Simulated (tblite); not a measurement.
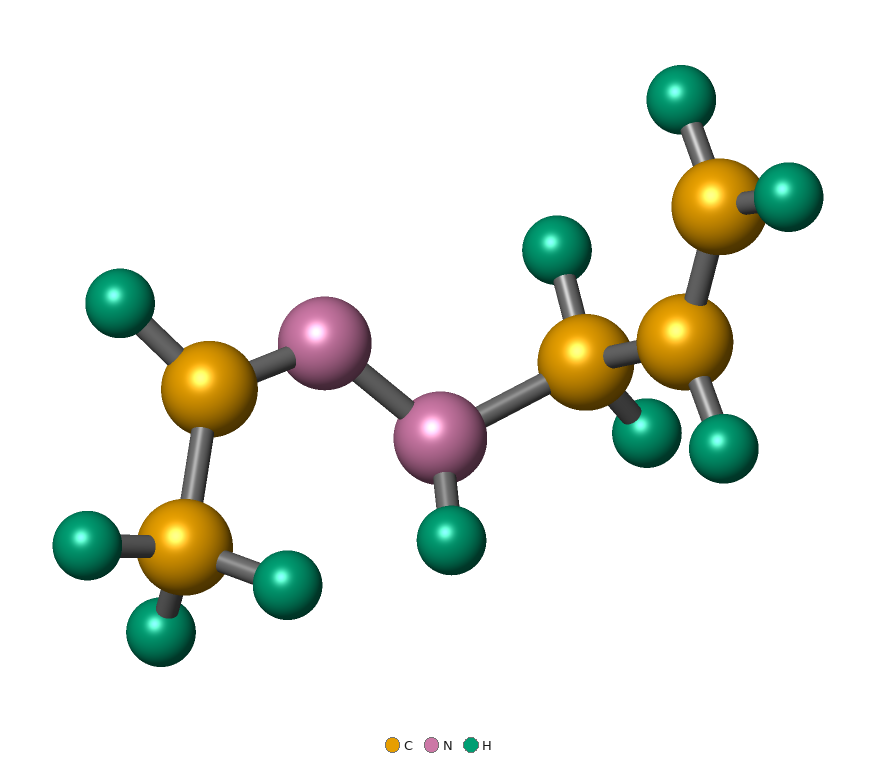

Simulated data, not a measurement (program: tblite).

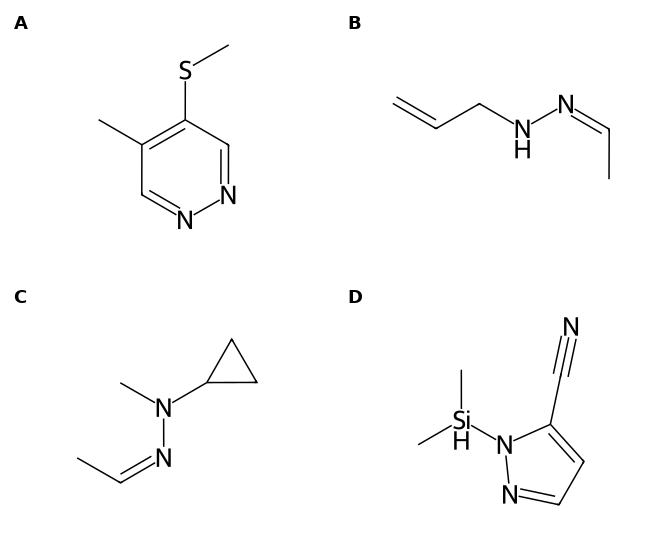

> The first picture shows one of the molecules drawn in the second. Which?

B, `C=CCN/N=C\C`.

Time and hardware: 4 timed runs behind this (inputs of 17 to 20 atoms) took 0.4 to 0.94 s of wall time each, on one thread of various Arm Neoverse and Intel Xeon processors. The hosts were shared with other jobs.
